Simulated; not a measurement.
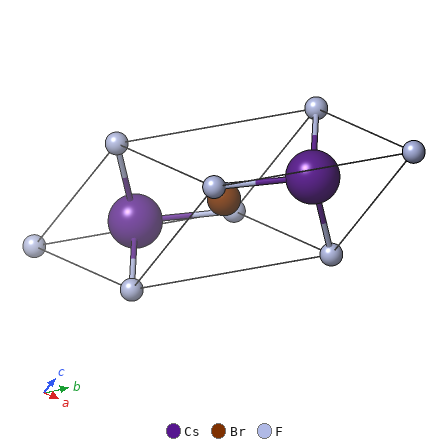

System: Cs₂BrF, space group R-3m (No. 166) (cell built by us, not taken from a database). The picture shows the cell.

Input file:
```
crystal:
  lattice:
    - [2.2777123341, 1.3150378294, 7.7672652473]
    - [-2.2777123341, 1.3150378294, 7.7672652473]
    - [0.0, -2.6300756583, 7.7672652474]
  atoms:
    - { symbol: Cs, position: [0.2661399672, 0.2661399672, 0.2661399672] }
    - { symbol: Cs, position: [0.7338600328, 0.7338600328, 0.7338600328] }
    - { symbol: Br, position: [0.5, 0.5, 0.5] }
    - { symbol: F, position: [0.0, 0.0, 0.0] }
basis:
  ecutwfc: 420
kpoints:
  mp_grid: { grid: [6, 6, 6] }
hamiltonian:
  xc: pbesol
scf:
  occupations: { method: fixed }
output:
  forces: true
  stress: true
  eigenvalues: true
elastic:
  mode: clamped_ion
```

Calculation: elastic stress-strain coefficients at zero temperature from small strains of the given cell, Voigt order xx yy zz yz xz xy, Cartesian axes of the cell vectors; plane waves with PAW datasets, Γ-centred k mesh. Level: PBEsol, no spin polarisation.

- wave cutoff: 420 eV
- k mesh: 6×6×6
- occupations: fixed
- ions: clamped
- strain amplitude: 0.002

Describe the result: the Young's modulus as a function of direction in the xy, xz and yz planes.

Over all directions E runs from 13.6 to 35.4 GPa, a ratio of 2.6, a strong anisotropy. E is 15.7 GPa along x, 15.7 GPa along y and 18.9 GPa along z, and 29.3 GPa along the body diagonal x + y + z. The Hill averages are K = 17.7 GPa and G = 8.3 GPa with the ions clamped, Poisson's ratio 0.30; K/G = 2.13.

Stiffness matrix C (GPa), Voigt order:
```tsv
	xx	yy	zz	yz	xz	xy
xx	25.7	10.6	14.5	4.4	0.0	0.0
yy	10.6	25.7	14.5	-4.4	0.0	0.0
zz	14.5	14.5	30.5	0.0	0.0	0.0
yz	4.4	-4.4	0.0	12.5	0.0	0.0
xz	0.0	0.0	0.0	0.0	12.5	4.4
xy	0.0	0.0	0.0	0.0	4.4	7.6
```

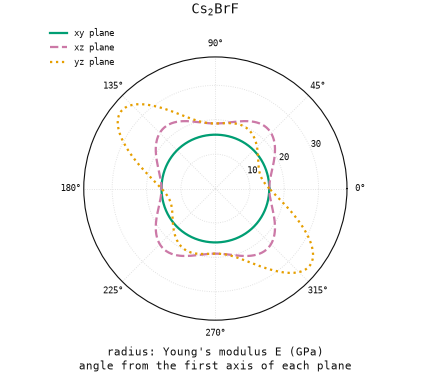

The PBEsol elastic-constant run behind this (4 atoms in its input) took 65 s on one thread (processor not recorded). The program was a development build.
